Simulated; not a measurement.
# Photoemission of amorphous Ga2O3, part 4 of 7

Wanted: XPS lines and valence band of amorphous Ga2O3, from a random start taken through short hot and cool dynamics.

DFT, LDA, plane-wave PAW, scalar-relativistic; PAW set soft_1.

So far. Step 4 (Dynamics at 1650 K): Beyond half the shortest lattice vector, 3.5 Å, g(r) counts periodic images.

## 5. Dynamics at 300 K

A short run with the thermostat set to 300 K, starting from rest and too brief to equilibrate, lets it settle further; the cutoff and mesh are cut down, since only a plausible structure is wanted.

input.yaml

```yaml
crystal:
  lattice:
    - [7.0631964472, 0.0, 0.0]
    - [0.0, 7.0631964472, 0.0]
    - [0.0, 0.0, 7.0631964472]
  atoms:
    - { symbol: Ga, position: [1.0886785594, 0.8227480698, 0.4741835765] }
    - { symbol: Ga, position: [0.5032454248, 0.2910885448, 0.1808908665] }
    - { symbol: Ga, position: [1.1916899307, 0.6090920266, 0.1602393796] }
    - { symbol: Ga, position: [0.2127169244, 0.9805762653, 0.8445199401] }
    - { symbol: Ga, position: [0.7623783727, 0.5566112227, 0.3522663085] }
    - { symbol: Ga, position: [0.3542380499, 0.4846662497, 0.5256590482] }
    - { symbol: Ga, position: [0.5302439423, 0.8111369525, 0.1047071884] }
    - { symbol: Ga, position: [0.8730343522, 0.6572591639, 0.8179998524] }
    - { symbol: Ga, position: [0.5719676358, 1.0964998124, 0.5125077881] }
    - { symbol: Ga, position: [0.9713804832, 0.3096853323, 0.0855644048] }
    - { symbol: Ga, position: [0.7463236682, 1.0635004393, 0.8705270285] }
    - { symbol: Ga, position: [1.02537999, 0.2337009626, 0.5642396431] }
    - { symbol: O, position: [0.805207508, 1.0724212742, 0.6264735114] }
    - { symbol: O, position: [0.5263593578, 0.3100857444, 0.4236075187] }
    - { symbol: O, position: [0.6879012957, 1.2952419388, -0.001786675] }
    - { symbol: O, position: [0.0523133143, 0.7842995831, 0.702127343] }
    - { symbol: O, position: [0.2566434584, 0.3583020893, 0.1853543808] }
    - { symbol: O, position: [0.3048466257, 0.7039176979, 0.4172891498] }
    - { symbol: O, position: [-0.2426046825, 0.5150512983, 0.6342443833] }
    - { symbol: O, position: [0.476910563, 1.0505696655, 0.7793572327] }
    - { symbol: O, position: [0.1998377545, 0.3749812451, -0.3163687489] }
    - { symbol: O, position: [0.989094576, 0.5226105041, -0.0057127009] }
    - { symbol: O, position: [0.9297756369, 0.728440075, 0.2645974032] }
    - { symbol: O, position: [0.2888058792, 0.8003931099, 0.0350757794] }
    - { symbol: O, position: [0.5375159814, 1.0248710705, 0.2377162139] }
    - { symbol: O, position: [1.0218200021, 0.0775944429, 0.9330042003] }
    - { symbol: O, position: [0.9277992384, 0.3538031485, 0.3466853175] }
    - { symbol: O, position: [0.716300703, 0.8286814042, -0.0613929057] }
    - { symbol: O, position: [1.1735691562, 1.0599427989, 0.4430842408] }
    - { symbol: O, position: [0.5368992151, 0.5969145995, 0.2384464562] }
kpoints:
  mp_grid: { grid: [1, 1, 1] }
scf:
  occupations: { method: fermi_dirac, width: 0.1 }
  n_extra_bands: 21
hamiltonian:
  xc: lda
  pseudopotentials: { kind: paw, paw: { folder: soft_1 }, xc_functional: pbe }
output:
  forces: true
basis:
  ecutwfc: 320
md:
  timestep: 1.5
  n_steps: 264
  ensemble: nvt_langevin
  temperature: 300
  seed: 0
```

Launch:

```bash
$ dft run input.yaml --threads 8 --pin off --max-ram 23552MiB --backend cpu --events-out ev --progress --plain --runs-dir out
```

Numbers of over 12 decimals in the logs are rounded to 6 here.

The log of the run:

```text
[...]
Crystal: 30 atoms, lattice volume = 352.374 Å³
Basis set: ecut = 320 eV, 4625 PW (Γ)
Bands: 153, of which v1, the nominal top of the filled ones, is band 132 counted from 1 (131 counted from 0)
Symmetry: 1 space group operations
k-points: 1
[...]
SCF iter   1: F=—  HF=-54483.370685 eV  |F-HF|=—  |Δ(HF+E_count)|=         —  Δρ=1.11e-1  dr2=2.30e1  ethr=3.10e-3  ⟨swp⟩=5.0  Hψ=507  notcnv=0  defer=12
[...]
SCF iter  14: F=-54474.920570 eV  HF=-54474.920570 eV  |F-HF|=6.79e-9  |Δ(HF+E_count)|=   7.94e-9  Δρ=1.84e-6  dr2=1.25e-8  ethr=1.14e-11  ⟨swp⟩=4.0  Hψ=438  notcnv=0
SCF 1 converged in 14 iterations: F = -54474.920570 eV  dr2 = 1.25e-8
[...]
md step     0: t =     0.00 fs  T =     0.0 K  F+E_penalty+E_count = -54474.92056979 eV  E_kin = 0.000000 eV  (14 SCF iters)
[...]
SCF iter   6: F=-54475.054847 eV  HF=-54475.054847 eV  |F-HF|=9.60e-9  |Δ(HF+E_count)|=   7.37e-8  Δρ=2.51e-6  dr2=2.36e-8  ethr=1.14e-11  ⟨swp⟩=3.0  Hψ=563  notcnv=0
SCF 2 converged in 6 iterations: F = -54475.054847 eV  dr2 = 2.36e-8
md step     1: t =     1.50 fs  T =    43.4 K  F+E_penalty+E_count = -54475.05484704 eV  E_kin = 0.168462 eV  (6 SCF iters)
[...]
SCF iter   8: F=-54475.419985 eV  HF=-54475.419985 eV  |F-HF|=4.61e-9  |Δ(HF+E_count)|=   1.02e-9  Δρ=1.58e-6  dr2=8.91e-9  ethr=1.14e-11  ⟨swp⟩=4.0  Hψ=457  notcnv=0
SCF 3 converged in 8 iterations: F = -54475.419985 eV  dr2 = 8.91e-9
md step     2: t =     3.00 fs  T =   140.6 K  F+E_penalty+E_count = -54475.41998490 eV  E_kin = 0.545350 eV  (8 SCF iters)
[... from here on, the SCF cycles and remarks between the steps are left out ...]
md step     3: t =     4.50 fs  T =   264.8 K  F+E_penalty+E_count = -54475.93301017 eV  E_kin = 1.026954 eV  (8 SCF iters)
md step     4: t =     6.00 fs  T =   408.7 K  F+E_penalty+E_count = -54476.51215704 eV  E_kin = 1.584728 eV  (9 SCF iters)
md step     5: t =     7.50 fs  T =   538.6 K  F+E_penalty+E_count = -54477.08216793 eV  E_kin = 2.088497 eV  (6 SCF iters)
md step     6: t =     9.00 fs  T =   667.1 K  F+E_penalty+E_count = -54477.58449779 eV  E_kin = 2.586744 eV  (6 SCF iters)
md step     7: t =    10.50 fs  T =   752.5 K  F+E_penalty+E_count = -54477.98155308 eV  E_kin = 2.917964 eV  (6 SCF iters)
md step     8: t =    12.00 fs  T =   790.7 K  F+E_penalty+E_count = -54478.25366367 eV  E_kin = 3.066179 eV  (6 SCF iters)
md step     9: t =    13.50 fs  T =   817.0 K  F+E_penalty+E_count = -54478.41120324 eV  E_kin = 3.168134 eV  (7 SCF iters)
md step    10: t =    15.00 fs  T =   819.6 K  F+E_penalty+E_count = -54478.46819468 eV  E_kin = 3.178385 eV  (9 SCF iters)
md step    11: t =    16.50 fs  T =   763.6 K  F+E_penalty+E_count = -54478.44924449 eV  E_kin = 2.961002 eV  (6 SCF iters)
md step    12: t =    18.00 fs  T =   740.4 K  F+E_penalty+E_count = -54478.38970923 eV  E_kin = 2.871161 eV  (6 SCF iters)
md step    13: t =    19.50 fs  T =   707.7 K  F+E_penalty+E_count = -54478.32801914 eV  E_kin = 2.744370 eV  (6 SCF iters)
md step    14: t =    21.00 fs  T =   688.2 K  F+E_penalty+E_count = -54478.29476955 eV  E_kin = 2.668777 eV  (7 SCF iters)
md step    15: t =    22.50 fs  T =   740.7 K  F+E_penalty+E_count = -54478.32127636 eV  E_kin = 2.872445 eV  (6 SCF iters)
md step    16: t =    24.00 fs  T =   747.4 K  F+E_penalty+E_count = -54478.42379595 eV  E_kin = 2.898426 eV  (6 SCF iters)
md step    17: t =    25.50 fs  T =   762.7 K  F+E_penalty+E_count = -54478.57871203 eV  E_kin = 2.957518 eV  (6 SCF iters)
md step    18: t =    27.00 fs  T =   763.2 K  F+E_penalty+E_count = -54478.76475007 eV  E_kin = 2.959512 eV  (6 SCF iters)
md step    19: t =    28.50 fs  T =   785.6 K  F+E_penalty+E_count = -54478.95202498 eV  E_kin = 3.046238 eV  (6 SCF iters)
md step    20: t =    30.00 fs  T =   819.8 K  F+E_penalty+E_count = -54479.11683035 eV  E_kin = 3.178955 eV  (9 SCF iters)
md step    21: t =    31.50 fs  T =   826.1 K  F+E_penalty+E_count = -54479.24049330 eV  E_kin = 3.203349 eV  (6 SCF iters)
md step    22: t =    33.00 fs  T =   802.0 K  F+E_penalty+E_count = -54479.30939578 eV  E_kin = 3.110167 eV  (6 SCF iters)
md step    23: t =    34.50 fs  T =   787.1 K  F+E_penalty+E_count = -54479.32081801 eV  E_kin = 3.052157 eV  (7 SCF iters)
md step    24: t =    36.00 fs  T =   744.3 K  F+E_penalty+E_count = -54479.27492416 eV  E_kin = 2.886208 eV  (6 SCF iters)
md step    25: t =    37.50 fs  T =   700.3 K  F+E_penalty+E_count = -54479.18721309 eV  E_kin = 2.715573 eV  (6 SCF iters)
md step    26: t =    39.00 fs  T =   664.8 K  F+E_penalty+E_count = -54479.07641131 eV  E_kin = 2.577810 eV  (6 SCF iters)
md step    27: t =    40.50 fs  T =   602.3 K  F+E_penalty+E_count = -54478.95527428 eV  E_kin = 2.335444 eV  (6 SCF iters)
md step    28: t =    42.00 fs  T =   566.0 K  F+E_penalty+E_count = -54478.85022975 eV  E_kin = 2.194913 eV  (6 SCF iters)
md step    29: t =    43.50 fs  T =   534.7 K  F+E_penalty+E_count = -54478.78966028 eV  E_kin = 2.073639 eV  (7 SCF iters)
md step    30: t =    45.00 fs  T =   509.2 K  F+E_penalty+E_count = -54478.77869617 eV  E_kin = 1.974618 eV  (9 SCF iters)
md step    31: t =    46.50 fs  T =   498.3 K  F+E_penalty+E_count = -54478.81557175 eV  E_kin = 1.932361 eV  (6 SCF iters)
md step    32: t =    48.00 fs  T =   519.0 K  F+E_penalty+E_count = -54478.89322704 eV  E_kin = 2.012409 eV  (6 SCF iters)
md step    33: t =    49.50 fs  T =   546.8 K  F+E_penalty+E_count = -54478.99251284 eV  E_kin = 2.120348 eV  (6 SCF iters)
md step    34: t =    51.00 fs  T =   581.6 K  F+E_penalty+E_count = -54479.09652799 eV  E_kin = 2.255182 eV  (6 SCF iters)
md step    35: t =    52.50 fs  T =   594.6 K  F+E_penalty+E_count = -54479.19190788 eV  E_kin = 2.305891 eV  (7 SCF iters)
md step    36: t =    54.00 fs  T =   604.2 K  F+E_penalty+E_count = -54479.27540699 eV  E_kin = 2.342789 eV  (6 SCF iters)
md step    37: t =    55.50 fs  T =   608.1 K  F+E_penalty+E_count = -54479.33846662 eV  E_kin = 2.358187 eV  (6 SCF iters)
md step    38: t =    57.00 fs  T =   639.7 K  F+E_penalty+E_count = -54479.37380998 eV  E_kin = 2.480546 eV  (7 SCF iters)
md step    39: t =    58.50 fs  T =   641.4 K  F+E_penalty+E_count = -54479.37686100 eV  E_kin = 2.487111 eV  (6 SCF iters)
[...]
md step    68: t =   102.00 fs  T =   490.5 K  F+E_penalty+E_count = -54479.39986462 eV  E_kin = 1.901988 eV  (6 SCF iters)
md step    69: t =   103.50 fs  T =   456.8 K  F+E_penalty+E_count = -54479.31189249 eV  E_kin = 1.771321 eV  (6 SCF iters)
md step    70: t =   105.00 fs  T =   440.4 K  F+E_penalty+E_count = -54479.23226735 eV  E_kin = 1.707899 eV  (9 SCF iters)
md step    71: t =   106.50 fs  T =   434.8 K  F+E_penalty+E_count = -54479.17629167 eV  E_kin = 1.686070 eV  (6 SCF iters)
md step    72: t =   108.00 fs  T =   421.1 K  F+E_penalty+E_count = -54479.15302078 eV  E_kin = 1.632851 eV  (6 SCF iters)
md step    73: t =   109.50 fs  T =   436.4 K  F+E_penalty+E_count = -54479.17389128 eV  E_kin = 1.692179 eV  (6 SCF iters)
md step    74: t =   111.00 fs  T =   441.7 K  F+E_penalty+E_count = -54479.23946811 eV  E_kin = 1.712683 eV  (6 SCF iters)
md step    75: t =   112.50 fs  T =   471.1 K  F+E_penalty+E_count = -54479.33606752 eV  E_kin = 1.826653 eV  (6 SCF iters)
md step    76: t =   114.00 fs  T =   521.4 K  F+E_penalty+E_count = -54479.46001364 eV  E_kin = 2.021844 eV  (6 SCF iters)
md step    77: t =   115.50 fs  T =   559.4 K  F+E_penalty+E_count = -54479.59672366 eV  E_kin = 2.169410 eV  (6 SCF iters)
md step    78: t =   117.00 fs  T =   576.9 K  F+E_penalty+E_count = -54479.72467005 eV  E_kin = 2.237091 eV  (6 SCF iters)
SCF iter   1: F=—  HF=-54479.834731 eV  |F-HF|=—  |Δ(HF+E_count)|=         —  Δρ=2.49e-4  dr2=8.60e-5  ethr=3.32e-7  ⟨swp⟩=3.0  Hψ=377  notcnv=0  defer=13
[...]
SCF iter   6: F=-54479.834709 eV  HF=-54479.834709 eV  |F-HF|=2.73e-9  |Δ(HF+E_count)|=   1.54e-8  Δρ=1.53e-6  dr2=1.07e-8  ethr=1.14e-11  ⟨swp⟩=4.0  Hψ=535  notcnv=0
SCF 80 converged in 6 iterations: F = -54479.834709 eV  dr2 = 1.07e-8
md step    79: t =   118.50 fs  T =   600.1 K  F+E_penalty+E_count = -54479.83470875 eV  E_kin = 2.327173 eV  (6 SCF iters)
[...]
SCF iter   9: F=-54479.916597 eV  HF=-54479.916597 eV  |F-HF|=8.73e-11  |Δ(HF+E_count)|=   5.05e-9  Δρ=1.16e-6  dr2=7.09e-9  ethr=1.14e
```

It took 2.3 min on 8 threads of Arm Neoverse V1, shared host; peak memory 0.47 GiB.

The trajectory, sampled:

| time (fs) | T (K) | potential (meV/atom) |
| --- | --- | --- |
| 0.0 | 0 | 0.0 |
| 27.0 | 763 | -128.1 |
| 52.5 | 595 | -142.4 |
| 79.5 | 559 | -150.1 |
| 105.0 | 440 | -143.7 |
| 132.0 | 508 | -156.9 |
| 159.0 | 459 | -155.2 |
| 184.5 | 478 | -164.8 |
| 211.5 | 367 | -163.5 |
| 237.0 | 412 | -181.4 |
| 264.0 | 357 | -176.1 |
| 291.0 | 355 | -175.6 |
| 316.5 | 405 | -182.1 |
| 343.5 | 302 | -178.4 |
| 369.0 | 333 | -188.6 |
| 396.0 | 291 | -180.7 |

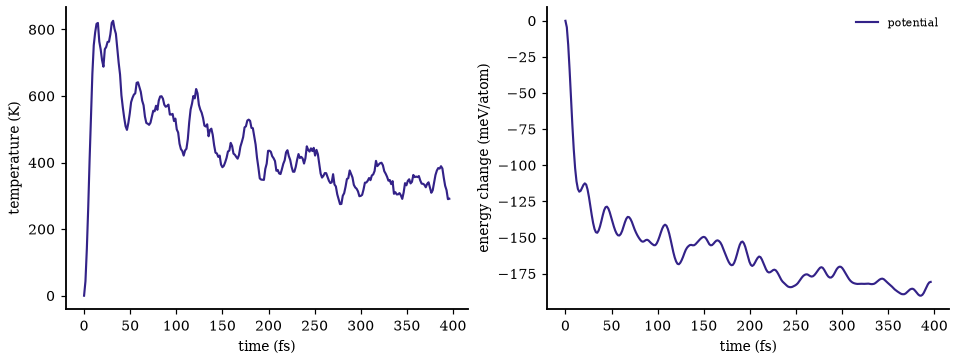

Temperature and energies against time.

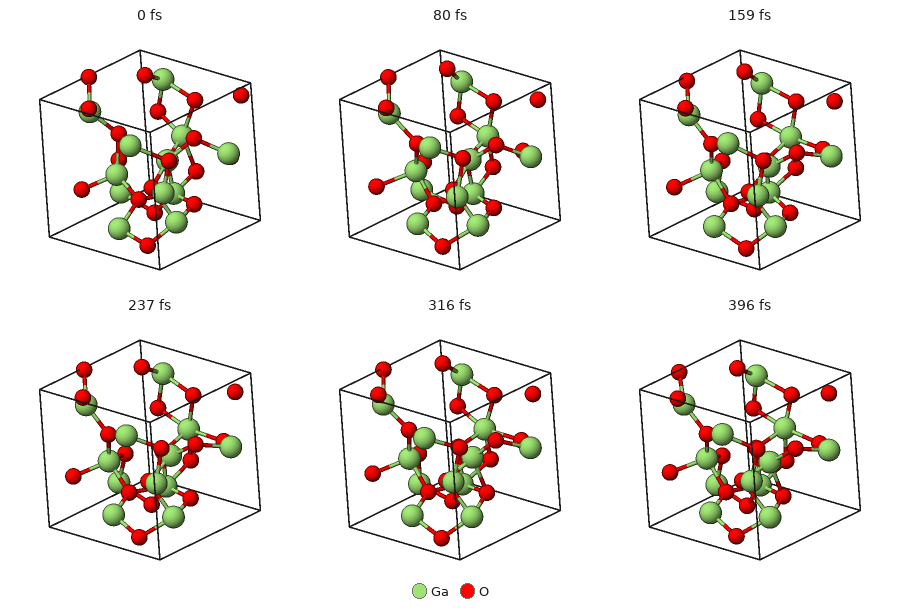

6 frames of the run. Bonds to atoms that aren't drawn are left out.

Mean square displacement at the end: Ga 0.13 Å², O 0.22 Å².

Positions (Å) and forces (eV/Å) at 396.0 fs:

```xyz
30
Lattice="7.063 0.000 0.000 0.000 7.063 0.000 0.000 0.000 7.063" Properties=species:S:1:pos:R:3:forces:R:3 pbc="T T T"
Ga    8.172    6.107    3.433    0.268   -0.130   -0.484
Ga    4.089    2.411    1.192   -1.717    0.425    2.590
Ga    8.450    4.723    1.015    0.236   -0.245   -0.420
Ga    1.787    7.148    6.049    0.861   -0.245   -0.534
Ga    5.726    4.208    2.819    0.030   -0.148    0.530
Ga    2.337    3.495    3.181   -0.151   -1.540    0.758
Ga    4.075    5.947    1.041    0.422    1.080   -0.899
Ga    6.270    4.942    5.730   -0.610    1.252   -0.709
Ga    3.713    7.940    3.662    0.997    0.953   -3.952
Ga    6.985    2.360    0.505    0.690    1.280   -0.058
Ga    5.381    7.877    5.931   -0.236   -1.589   -0.457
Ga    7.181    1.722    3.693   -1.201    0.316   -0.075
O     5.707    7.891    4.180   -0.322   -0.177   -0.444
O     3.936    2.677    3.231   -0.509   -0.805   -0.067
O     5.174    9.350   -0.175    0.538    0.328   -0.809
O     0.667    6.004    5.141    0.185   -0.344    0.018
O     2.167    2.913    1.261   -0.849    0.681   -0.061
O     2.576    5.202    2.785   -0.291    1.331   -0.188
O    -1.961    4.741    4.412    0.844   -0.234   -0.353
O     3.452    7.590    5.300   -1.334   -0.438    3.072
O     0.811    3.265   -2.907    1.047    1.511    0.175
O     7.311    4.035   -0.255    0.380   -1.111    1.354
O     7.104    5.354    2.180   -0.263   -0.037   -0.191
O     2.399    6.044    0.272   -0.260   -0.450    0.160
O     4.070    7.620    1.783   -0.135   -0.153    1.003
O     7.460    1.159    6.336   -0.429    0.416    0.541
O     6.333    2.523    2.207    0.479   -0.381   -0.927
O     5.375    6.274   -0.346   -0.235   -0.814    1.048
O     8.655    7.865    3.351    1.128   -0.984   -0.370
O     4.564    4.280    1.395    0.438    0.251   -0.250
```

The pair distribution g(r) has structure finer than the step of the table below, so its rows give means over 0.25 Å, whole bins alone (the curve runs from 0.0309 to 4.91 Å). Peaks (Å: height): O–O 2.627: 3.45, 2.936: 2.97, 4.295: 1.14; O–Ga 1.823: 10.5, 4.357: 2.10; Ga–Ga 2.874: 3.43, 3.183: 4.43, 3.306: 2.59, 3.554: 2.31, 3.924: 1.18, 4.234: 1.45, 4.604: 1.19.

From the last frames. Pair distribution g(r) against r; means over each step:

| r (Å) | O–O | O–Ga | Ga–Ga |
| --- | --- | --- | --- |
| 1.50 | 0 | 0 | 0 |
| 1.75 | 0 | 5.10 | 0 |
| 2.00 | 0 | 2.44 | 0 |
| 2.25 | 0 | 0.288 | 0 |
| 2.50 | 0.940 | 0.311 | 0.0824 |
| 2.75 | 2.74 | 0.345 | 1.41 |
| 3.00 | 2.57 | 0.316 | 2.33 |
| 3.25 | 1.34 | 0.710 | 2.37 |
| 3.50 | 0.482 | 0.925 | 0.974 |
| 3.75 | 0.227 | 1.35 | 0.669 |
| 4.00 | 0.451 | 1.24 | 0.481 |
| 4.25 | 0.701 | 1.26 | 0.679 |
| 4.50 | 0.715 | 1.54 | 0.685 |
| 4.75 | 0.999 | 0.837 | 0.947 |

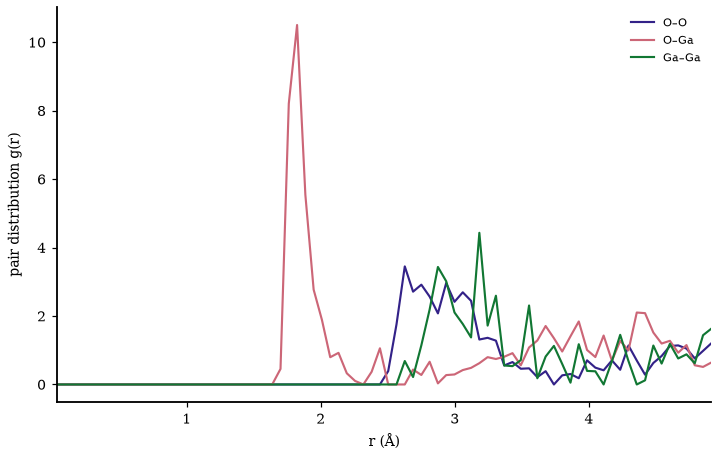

Pair distribution g(r) against r.

Beyond half the shortest lattice vector, 3.5 Å, g(r) counts periodic images.

Numbers from this step:

| Property | Result |
| --- | --- |
| free energy | -54480.3408 eV |
| energy at zero smearing | -54480.3407 eV |
| Fermi energy | 7.390 eV |
| gap by band count | 2.034 eV |

(Continued in part 5 of 7.)

[Logs are printed without paths, hosts, clocks, repeated set-up lines and the standing remarks that a program may print on its own settings, such as how far it seeks lower states.]

[Hosts, paths, dates, database ids (printed as entryN), source tags and the programs' standing remarks are cut or masked in the printed files.]

[Maps of the electrostatic potential energy from the program leave out the sawtooth potential of an applied field or a dipole correction, so their vacuum need not be flat; work functions include it.]
